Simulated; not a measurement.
Run report: EuI2, single-point calculation (part 1 of 2)

- system: EuI2 (12 atoms in the cell)
- method: DFT PBE, scalar-relativistic, plane waves, PAW, spin-polarised

The structure was built on a prototype by a generator; it need not be a known phase. Figures and captions count atoms from 1; the log counts them from 0 in places.

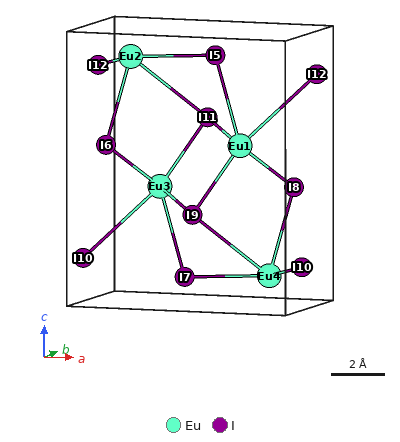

*The structure (ball-and-stick view of the cell of the calculation, seen slightly off an axis; atoms are numbered from 1 in the order of the input). An atom can appear more than once, as a periodic image.*

**Input file**
```yaml
crystal:
  lattice:
    - [8.95279256, 0.0, 0.0]
    - [0.0, 5.32698441, 0.0]
    - [0.0, 0.0, 10.62671241]
  atoms:
    - { symbol: Eu, position: [0.7377, 0.25, 0.5959], spin: 7.0 }
    - { symbol: Eu, position: [0.2377, 0.25, 0.9041], spin: 7.0 }
    - { symbol: Eu, position: [0.2623, 0.75, 0.4041], spin: 7.0 }
    - { symbol: Eu, position: [0.7623, 0.75, 0.0959], spin: 7.0 }
    - { symbol: I, position: [0.625, 0.25, 0.9217] }
    - { symbol: I, position: [0.125, 0.25, 0.5783] }
    - { symbol: I, position: [0.375, 0.75, 0.0783] }
    - { symbol: I, position: [0.875, 0.75, 0.4217] }
    - { symbol: I, position: [0.5202, 0.25, 0.337] }
    - { symbol: I, position: [0.0202, 0.25, 0.163] }
    - { symbol: I, position: [0.4798, 0.75, 0.663] }
    - { symbol: I, position: [0.9798, 0.75, 0.837] }
basis:
  ecutwfc: 420
kpoints:
  mp_grid: { grid: [2, 4, 2] }
hamiltonian:
  xc: pbe
scf:
  occupations: { method: gaussian, width: 0.1 }
  lower_state_search: "off"
output:
  forces: true
  stress: true
  eigenvalues: true
  populations: true
  hubbard: { sites: [{ species: Eu, l: f }] }
magnetization:
  spin_polarized: true
```

Hardware: 8 threads of Arm Neoverse V1, 24 GiB of memory available, shared host.

Run as:
```bash
dft run input.yaml --threads 8 --pin off --max-ram 14336MiB --backend cpu --events-out ev --progress --plain --runs-dir out
```

**Log**
```
Eu: projections on atomic orbitals take those of the free atom [Kr 4d10] 4f7 5s2 5p6 5d0 6s2, of charge +0.00 (hamiltonian.pseudopotentials.projection_atoms); the dataset's partial waves leave at most 1.0e-3 of an orbital's norm unspanned inside its sphere
Engine: dft, aarch64-unknown-linux-gnu
Pseudopotentials: kind: paw
Pseudopotential: Eu, paw, valence charge 17, recommended cutoff 420 eV (normal), Eu.paw
Pseudopotential: I, paw, valence charge 17, recommended cutoff 420 eV (normal), I.paw
Functional definition: PBE
  parameter kappa = 0.804
  parameter beta = 0.06672455060314922
  exchange = pbe_x(kappa = kappa, mu = beta*pi^2/3)
  correlation = pbe_c(beta = beta)
Crystal: 12 atoms, lattice volume = 506.803 Å³
Basis set: ecut = 420 eV, 9891 PW (Γ), exchange–correlation on 120×72×144 points (8 copies of the dense FFT grid, shifted against one another)
Bands: 140, of which v1, the nominal top of the filled ones, is band 102 counted from 1 (101 counted from 0)
Symmetry: 8 space group operations
Space group: Pnma (ITA 62), of the structure as read, at distance tolerance 8.0e-5 Å
Magnetic group: BNS 62.441 (UNI 539), of the structure as read, at distance tolerance 8.0e-5 Å
k-points: 12 of 16
Non-local potential: Eu, projectors of the file, l = 0: 3, l = 1: 2, l = 2: 2, l = 3: 3
Non-local potential: I, projectors of the file, l = 0: 2, l = 1: 2, l = 2: 2, l = 3: 2
PAW form: soft (Blöchl's): semilocal exchange-correlation on the pseudo side does not see the compensation charge
PAW one-centre angular grid: Eu, 590 points (default); XC on 64 Gauss nodes
PAW one-centre angular grid: I, 590 points (default); XC on 64 Gauss nodes
Initial density: superposition of atomic densities (chi_scale 0.1, normalization cell)
Starting moments: Σ|m| = 28 μB on 4 of 12 sites
Initial wavefunctions: pseudopotential atomic-orbital guess
Functional: x = pbe(κ = 0.804, μ = 0.2195149727645171), c = pbe(β = 0.06672455060314922)
SCF iter   1: F=—  HF=-95180.416898 eV  |F-HF|=—  |Δ(HF+E_count)|=         —  Δρ=1.87e-1 (↑1.87e-1 ↓1.36e-1)  dr2=1.25e1  dr2_m=1.21e2  M=28.000 μB ∫|m|=29.413 μB  β_m=1.00  ethr=3.10e-3  ⟨swp⟩=6.3  Hψ=12967  notcnv=0
preconditioner: auto → Resta (q_TF=auto, 2.344 Å⁻¹)  ε∞=5.1  [insulator: Δε(μ)=2.053 eV  Ē_g=8.266 eV  σ=0.100 eV  W_gap=1.00  n_scr=102 (ndim 8)  ℏωp=16.8 eV  f_vac=0.010  D(μ)=0.00/eV (n_scr^D=0)  ε∞_Penn≈5.1]
spin=Collinear: Resta preconditioning applied to the charge; magnetization (m = ρ↑ − ρ↓) channel mixes plain (no charge-response kernel on spin).
SCF iter   2: F=—  HF=-95155.283230 eV  |F-HF|=—  |Δ(HF+E_count)|=    2.51e1  Δρ=3.46e-2 (↑3.46e-2 ↓1.40e-2)  dr2=2.86e0  dr2_m=2.50e0  M=28.000 μB ∫|m|=28.800 μB  β_m=1.00  ethr=3.10e-3  ⟨swp⟩=3.5  Hψ=7153  notcnv=0  defer=467
SCF iter   3: F=—  HF=-95165.446639 eV  |F-HF|=—  |Δ(HF+E_count)|=    1.02e1  Δρ=7.43e-3 (↑7.43e-3 ↓3.59e-3)  dr2=5.47e-1  dr2_m=4.54e-2  M=28.000 μB ∫|m|=28.614 μB  β_m=1.00  ethr=1.40e-3  ⟨swp⟩=6.2  Hψ=9734  notcnv=0  defer=501
SCF iter   4: F=—  HF=-95174.324246 eV  |F-HF|=—  |Δ(HF+E_count)|=    8.88e0  Δρ=5.08e-3 (↑5.08e-3 ↓1.53e-3)  dr2=8.14e-2  dr2_m=3.57e-2  M=28.000 μB ∫|m|=28.574 μB  β_m=0.30  ethr=2.68e-4  ⟨swp⟩=3.9  Hψ=7161  notcnv=0  defer=495
SCF iter   5: F=—  HF=-95181.862536 eV  |F-HF|=—  |Δ(HF+E_count)|=    7.54e0  Δρ=3.28e-3 (↑1.56e-3 ↓3.28e-3)  dr2=1.93e-2  dr2_m=2.45e-2  M=28.000 μB ∫|m|=28.560 μB  β_m=1.00  ethr=3.99e-5  ⟨swp⟩=3.0  Hψ=5737  notcnv=0  defer=495
SCF iter   6: F=—  HF=-95184.812238 eV  |F-HF|=—  |Δ(HF+E_count)|=    2.95e0  Δρ=3.97e-3 (↑3.97e-3 ↓1.16e-3)  dr2=3.94e-2  dr2_m=2.76e-2  M=28.000 μB ∫|m|=28.531 μB  β_m=0.30  ethr=9.46e-6  ⟨swp⟩=4.6  Hψ=8711  notcnv=0  defer=505
SCF iter   7: F=—  HF=-95186.364971 eV  |F-HF|=—  |Δ(HF+E_count)|=    1.55e0  Δρ=1.72e-3 (↑1.07e-3 ↓1.72e-3)  dr2=1.58e-3  dr2_m=8.85e-3  M=28.000 μB ∫|m|=28.535 μB  β_m=1.00  ethr=9.46e-6  ⟨swp⟩=2.7  Hψ=5609  notcnv=0  defer=505
SCF iter   8: F=—  HF=-95187.071885 eV  |F-HF|=—  |Δ(HF+E_count)|=   7.07e-1  Δρ=6.12e-4 (↑2.71e-4 ↓6.12e-4)  dr2=4.97e-4  dr2_m=8.32e-4  M=28.000 μB ∫|m|=28.536 μB  β_m=1.00  ethr=7.76e-7  ⟨swp⟩=3.0  Hψ=5704  notcnv=0  defer=505
SCF iter   9: F=—  HF=-95187.372633 eV  |F-HF|=—  |Δ(HF+E_count)|=   3.01e-1  Δρ=3.14e-4 (↑2.31e-4 ↓3.14e-4)  dr2=1.10e-4  dr2_m=3.07e-4  M=28.000 μB ∫|m|=28.535 μB  β_m=1.00  ethr=2.44e-7  ⟨swp⟩=3.0  Hψ=5561  notcnv=0  defer=505
SCF iter  10: F=—  HF=-95187.509858 eV  |F-HF|=—  |Δ(HF+E_count)|=   1.37e-1  Δρ=2.04e-4 (↑2.04e-4 ↓1.76e-4)  dr2=6.09e-6  dr2_m=1.67e-4  M=28.000 μB ∫|m|=28.533 μB  β_m=0.30  ethr=5.39e-8  ⟨swp⟩=3.2  Hψ=5351  notcnv=0  defer=507
Mixer restart at iter 10: flushing history
spin-set hold released at iteration 10 (site moments contracting): the magnetisation degrees of freedom join the quasi-Newton model from the next iteration; the mixer history was flushed
SCF iter  11: F=—  HF=-95187.574857 eV  |F-HF|=—  |Δ(HF+E_count)|=   6.50e-2  Δρ=2.47e-4 (↑1.79e-4 ↓2.47e-4)  dr2=3.30e-5  dr2_m=2.07e-4  M=28.000 μB ∫|m|=28.532 μB  β_m=0.65  ethr=2.98e-9  ⟨swp⟩=3.5  Hψ=6424  notcnv=0  defer=505
SCF iter  12: F=—  HF=-95187.640801 eV  |F-HF|=—  |Δ(HF+E_count)|=   6.59e-2  Δρ=4.44e-4 (↑4.44e-4 ↓1.23e-4)  dr2=4.16e-4  dr2_m=3.70e-4  M=28.000 μB ∫|m|=28.526 μB  β_m=0.58  ethr=2.98e-9  ⟨swp⟩=4.1  Hψ=7606  notcnv=0  defer=505
SCF iter  13: F=—  HF=-95187.640577 eV  |F-HF|=—  |Δ(HF+E_count)|=   2.24e-4  Δρ=1.02e-4 (↑8.67e-5 ↓1.02e-4)  dr2=1.42e-6  dr2_m=4.12e-5  M=28.000 μB ∫|m|=28.527 μB  β_m=0.71  ethr=2.98e-9  ⟨swp⟩=3.5  Hψ=6441  notcnv=0  defer=503
SCF iter  14: F=—  HF=-95187.640667 eV  |F-HF|=—  |Δ(HF+E_count)|=   9.04e-5  Δρ=4.31e-5 (↑4.31e-5 ↓2.47e-5)  dr2=1.65e-6  dr2_m=5.27e-6  M=28.000 μB ∫|m|=28.527 μB  β_m=0.86  ethr=6.94e-10  ⟨swp⟩=3.0  Hψ=5449  notcnv=0  defer=503
iter 15 met the thresholds in force, and the SCF goes on: an eigenvalue changes by 0.40 meV, over its tolerance of 0.07 meV (output.eigenvalues, Limitations)
SCF iter  15: F=-95187.640670 eV  HF=-95187.640670 eV  |F-HF|=2.94e-8  |Δ(HF+E_count)|=   2.29e-6  Δρ=3.67e-6 (↑3.67e-6 ↓2.91e-6)  dr2=2.32e-8  dr2_m=4.74e-8  M=28.000 μB ∫|m|=28.528 μB  β_m=0.93  ethr=4.90e-11  ⟨swp⟩=14.5  Hψ=20431  notcnv=0
SCF iter  16: F=-95187.640670 eV  HF=-95187.640670 eV  |F-HF|=2.76e-9  |Δ(HF+E_count)|=   4.55e-8  Δρ=6.04e-7 (↑6.04e-7 ↓3.66e-7)  dr2=2.88e-9  dr2_m=7.77e-10  M=28.000 μB ∫|m|=28.528 μB  ethr=1.14e-11  ⟨swp⟩=2.1  Hψ=8466  notcnv=0
SCF 1 converged in 16 iterations: F = -95187.640670 eV  dr2 = 2.88e-9
  greatest PAW one-centre occupation: 1.000 electrons in one spin orbital (limit 2), on the Eu atom at site 2 (counted from 0), in its partial waves of l = 0
```

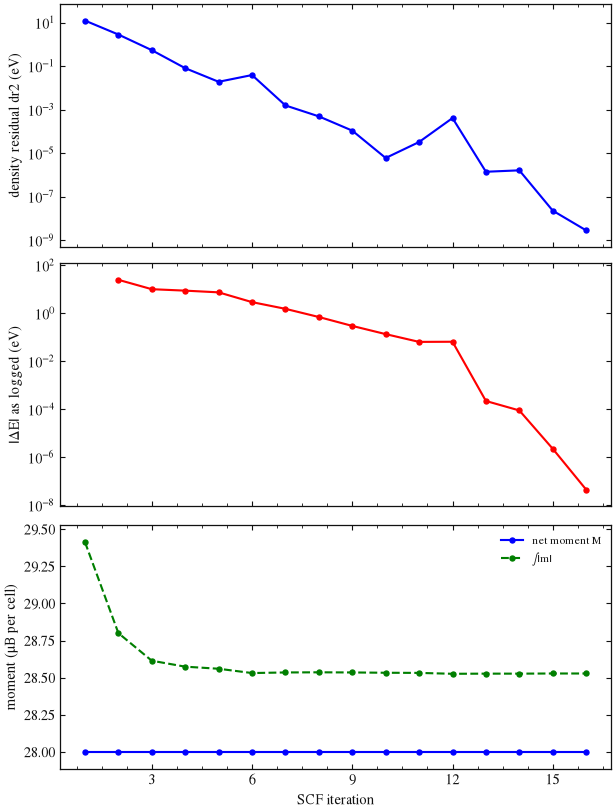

*Convergence of the self-consistent field: density residual dr2, size of the energy change and magnetic moment against the SCF iteration.*

The residual falls unevenly and jumps up by a factor of two or more 3 times on the way down. The net moment stays at 28.0 μB per cell.

```
SCF converged after 16 iterations
an eigenvalue changed by more than its tolerance at an iteration that met the thresholds in force, so the SCF went on 1 time: the last check found none over its tolerance
Magnetization: 28.0000 μB (116.0000 up, 88.0000 down)
Absolute magnetization: 28.5287 μB (∫|ρ↑−ρ↓|, with the PAW one-centre terms)
Spin contamination: 0.0339 ħ² per cell (⟨S²⟩ above its minimum at these occupations)
Per-site moments (μB) at R_I (Å): [(6.947464245620199, 1.3903834104201291), (6.947464245620195, 1.3903834104201291), (6.947464245620198, 1.3903834104201291), (6.947464245620197, 1.3903834104201291), (-0.030254995252692738, 1.430846571972824), (-0.030254995252691375, 1.4308465719728243), (-0.03025499525269232, 1.430846571972824), (-0.03025499525269106, 1.430846571972824), (-0.025985615912860794, 1.3903834104201291), (-0.025985615912860815, 1.3903834104201291), (-0.025985615912860537, 1.3903834104201291), (-0.025985615912860218, 1.3903834104201291)]
Free energy (F): -95187.640670 eV
Harris-Foulkes:  -95187.640670 eV  (|F-HF|=2.76e-9)
Internal energy: -95187.640670 eV  (E = F + TS)
E sigma→0 (E₀):  -95187.640670 eV
Fermi energy:    7.999934 eV
--- Per-component energies (eV) ---
  E_band       = -3256.099566
  E_kinetic    = 2888.421601
  E_local      = -24834.136959  (includes V_loc(G=0)·N_el)
  E_nonlocal   = 1215.893948
  E_hartree    = 11779.742796
  E_xc         = -1721.826237
  E_vxc        = -1825.060602  (∫ρ·V_xc dr)
  E_paw        = -64109.636103  (= ΣΔE_a)
  E_vpaw       = -4260.704984  (= ΣTr[D̂ρ^β])
  E_aug_tail   = -0.000089  (compensation charges beyond the density's cutoff)
  E_ewald      = -20406.099626
  E_smearing   = -0.000000  (= −TS)
  E_closure    = 0.000000  (closes the sum)
  Σ components = -95187.640670   (vs F -95187.640670, Δ=0.00e0)
--- Forces (eV/Å), atoms counted from 1 ---
  atom   1  Eu    -0.08262091    -0.00000000    -0.01966926
  atom   2  Eu    -0.08262091    -0.00000000     0.01966926
  atom   3  Eu     0.08262091    -0.00000000     0.01966926
  atom   4  Eu     0.08262091    -0.00000000    -0.01966926
  atom   5  I      0.34248952     0.00000000    -0.11335815
  atom   6  I      0.34248952     0.00000000     0.11335815
  atom   7  I     -0.34248952     0.00000000     0.11335815
  atom   8  I     -0.34248952     0.00000000    -0.11335815
  atom   9  I     -0.11172701    -0.00000000     0.24914505
  atom  10  I     -0.11172701     0.00000000    -0.24914505
  atom  11  I      0.11172701    -0.00000000    -0.24914505
  atom  12  I      0.11172701    -0.00000000     0.24914505
  max |Σ_I F_I| component: 6.94e-17 eV/Å
--- Stress (GPa, compression-positive) ---
       -1.815061       0.000000       0.000000
        0.000000      -1.293465       0.000000
        0.000000       0.000000      -1.569801
  P = ⅓ Tr σ = -1.5594 GPa (-15.594 kbar)
--- Band table (eV; the first three rows and the last of 24) ---
  k-point 0 ↑: bands = ["-37.9702", "-37.9702", "-37.9696", "-37.9696", "-37.9669", "-37.9669", "-37.9666", "-37.9666", "-37.9644", "-37.9644", "-37.9641", "-37.9641", "-37.9483", "-37.9483", "-37.9480", "-37.9480", "-37.9478", "-37.9478", "-37.9462", "-37.9462", "-37.8625", "-37.8625", "-37.8625", "-37.8624", "-37.8616", "-37.8616", "-37.8616", "-37.8616", "-37.8543", "-37.8543", "-37.8542", "-37.8542", "-37.8502", "-37.8502", "-37.8499", "-37.8499", "-37.8484", "-37.8484", "-37.8484", "-37.8484", "-34.2028", "-34.2027", "-34.2026", "-34.2025", "-13.0404", "-13.0380", "-13.0369", "-13.0305", "-13.0297", "-13.0291", "-13.0291", "-13.0275", "-13.0272", "-13.0196", "-13.0156", "-13.0136", "-5.9949", "-5.7587", "-5.5357", "-5.4785", "-5.4498", "-5.3374", "-5.3187", "-5.2490", "3.1315", "3.1488", "3.1583", "3.4244", "3.5490", "3.6690", "3.6766", "3.8018", "3.9029", "3.9315", "4.0505", "4.2626", "4.3441", "4.5178", "4.5723", "4.6443", "4.6541", "4.6959", "4.8629", "5.1303", "5.1486", "5.2389", "5.3933", "5.4640", "7.3400", "7.3404", "7.3433", "7.3477", "7.3484", "7.3557", "7.3560", "7.3568", "7.3596", "7.3599", "7.3600", "7.3606", "7.3619", "7.3642", "7.3690", "7.3691", "7.3731", "7.3762", "7.3774", "7.3785", "7.3799", "7.3840", "7.3859", "7.3865", "7.3922", "7.4009", "7.4056", "7.4094", "8.5554", "8.7107", "8.9772", "9.0494", "9.3796", "9.6660", "9.6939", "9.6954", "9.8209", "9.9046", "10.0149", "10.0183", "10.0184", "10.1637", "10.2913", "10.3789", "10.4271", "10.4832", "10.6534", "10.9035", "10.9484", "11.0096", "11.0524", "11.0833"]
```

Timing: the PBE single point behind this (12 atoms in its input) needed 40 s on 8 threads of Arm Neoverse V1. The machine was shared, so the time is rough. The program was a development build.
